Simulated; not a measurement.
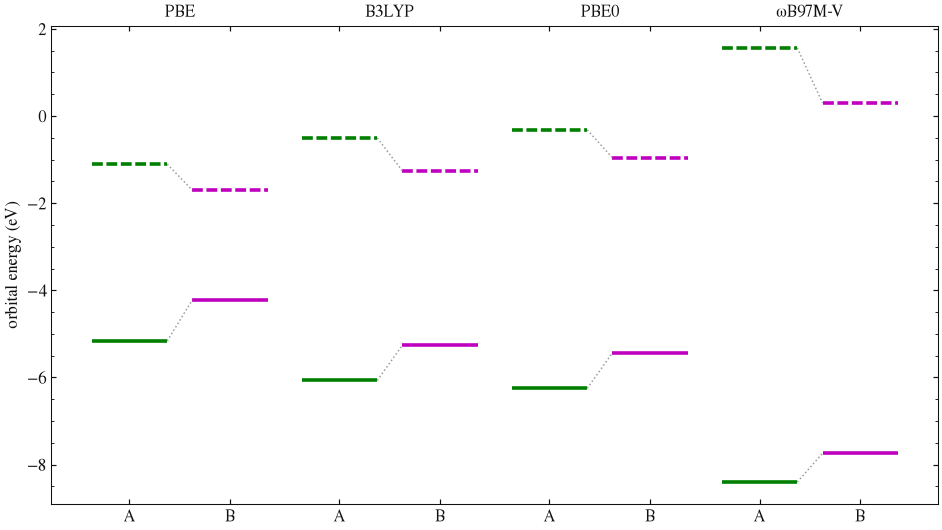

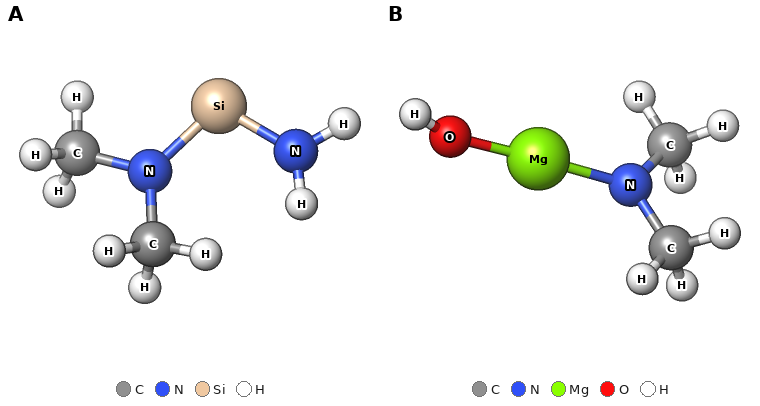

One change: A, C₂H₈N₂Si (SMILES CN(C)[Si]N), becomes B, C₂H₇MgNO (SMILES C[N](C)[Mg][OH]). SiNH₂ (bound through Si) on N is replaced by MgHO (bound through Mg). HOMO (solid) and LUMO (dashed) computed in def2-TZVPP at PBE0-D4/def2-TZVP geometries, both minima by their frequencies, gas phase. Empty levels above zero depend strongly on the basis.

Question: What does the change do to HOMO and LUMO?

Answer: PBE: the HOMO rises by 0.95 eV, the LUMO falls by 0.60 eV, and the separation goes from 4.06 to 2.51 eV. B3LYP: the HOMO rises by 0.81 eV, the LUMO falls by 0.76 eV, and the separation goes from 5.57 to 4.00 eV. PBE0: the HOMO rises by 0.82 eV, the LUMO falls by 0.64 eV, and the separation goes from 5.93 to 4.47 eV. ωB97M-V: the HOMO rises by 0.66 eV, the LUMO falls by 1.26 eV, and the separation goes from 9.96 to 8.04 eV.

Question: Do the functionals agree on the effect?

Answer: They agree on the direction for both levels; the HOMO shift lies between 0.66 and 0.95 eV and the LUMO shift between −1.26 and −0.60 eV, while the separations themselves differ by up to 5.9 eV between functionals.

Caveats: one conformer of each flexible molecule.
